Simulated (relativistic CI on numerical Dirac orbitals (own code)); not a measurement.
Mn⁵⁺: relativistic CI calculation

System: Mn⁵⁺.
Method: Dirac-Coulomb-Breit CI, KLI orbitals optimised for each configuration, model QED (radiative potential, 1s self-energy scaled to tabulated hydrogen-like ionisation energies), valence Slater integrals scaled by 0.9, multiplet model of core-to-valence dipole absorption (relativistic CI on numerical Dirac orbitals, in-house).

## Input file
```
atom Mn  Z=25  charge=5  electrons=20
nucleus A=55  rms_radius_fm=3.7057
hamiltonian dirac-coulomb  breit=on  qed=on  c_scale=1
orbitals kli  potential=per-configuration
slater_scale 0.9
correlation none
mixing on
configurations
  [Ar] 3d2
  [He] 2s2 2p5 3s2 3p6 3d3
end
absorption L2,3 T=300 lorentz=0.24 gauss=0.3
crystal_field free
```

The program writes its results to a structured record and prints no log; tables and figures of this report are taken from that record.

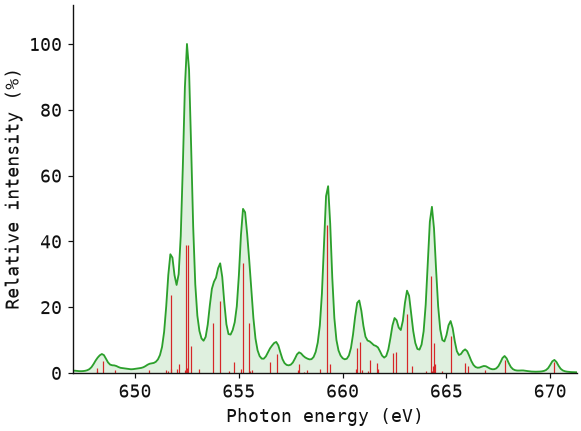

L₂,₃ X-ray absorption of Mn VI (Mn⁵⁺), [Ar] 3d², in no crystal field (free ion). Sticks are the strongest transitions, on a scale of their own. Multiplet model: relativistic Dirac–Coulomb–Breit theory, one configuration a step, Slater integrals scaled by 0.9, 300 K, Voigt broadening (Lorentzian 0.24 eV, Gaussian 0.3 eV full widths), computed with a radial Dirac CI code. The main maxima lie at 651.7 eV (36), 652.5 eV (100), 654.1 eV (33), 655.2 eV (50), 656.8 eV (9), 659.3 eV (57), 660.8 eV (22), 662.5 eV (17), 663.1 eV (25), 664.3 eV (50), 665.2 eV (16) and 665.9 eV (7), heights in % of the largest; the centroid is at 657.3 eV. The lower edge holds 0.68 of the intensity (branching ratio, edges parted at 660 eV, split at the minimum of the curve and uncertain by about 0.02), and the core spin-orbit splitting of the orbitals is 10.8 eV. The ground state has S = 1.00.

## Results in brief

| quantity | value |
| --- | --- |
| outcome | converged |
| hardware | 1 CPU thread, shared host |

## Remarks

Caveats: free-ion energies, so absolute edge positions are off by a few eV from solids.
